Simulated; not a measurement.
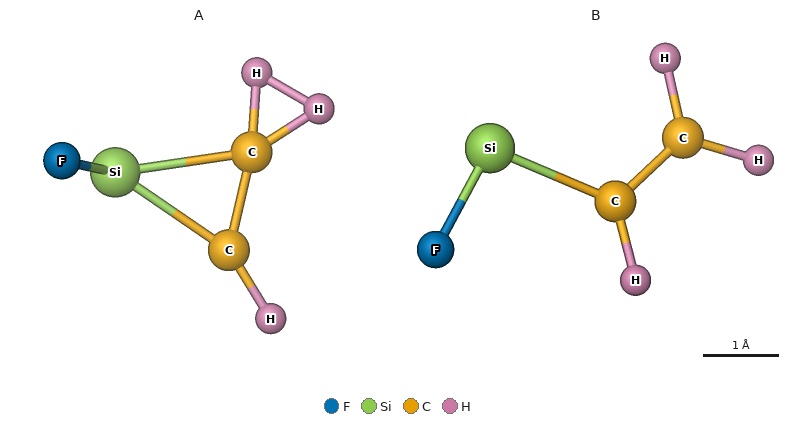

Two geometries of C₂H₃FSi, drawn at one scale. One is the start of a relaxation, the other its converged end. The picture is a ball-and-stick view, seen at a tilt.

Theory: RKS CAM-B3LYP-D4/def2-SVP. Settings: no spin polarisation; force threshold 0.02 eV/Å; at most 50 steps.

Q: Which of the two is the end point?

A: Structure B is the relaxed one. The run was meant to prepare an end point of a later path (hydrogen shift) calculation, from a guessed geometry; whether the relaxed structure still is that end point isn't judged here. After 16 accepted moves (17 points after the start) the energy has fallen by 102.8 kcal/mol. The largest force component goes from 4.2 to 0.011 eV/Å. The line search rejected the trial step at point 16 of the run, counted from 0. The largest move after the best rigid fit is that of the F atom, 1.27 Å. By element the largest moves are F 1.27 Å, H 1.02 Å, C 0.72 Å, Si 0.70 Å. Among the contacts that change: C–Si 1.851 → 2.758 Å, H–H 0.979 → 1.856 Å, C–Si 1.851 → 1.879 Å, F–Si 1.615 → 1.638 Å. Bonds break, among them: C–Si (1.85 → 2.76 Å). Bond angles that change, for instance: H–C–H 53.7° → 115.6°, Si–C–C 68.7° → 116.9°, C–C–H 164.7° → 121.1°. The run took 25 s on 2 threads of AMD EPYC 7B13 (Zen 3) (shared host), peak memory 0.21 GiB.
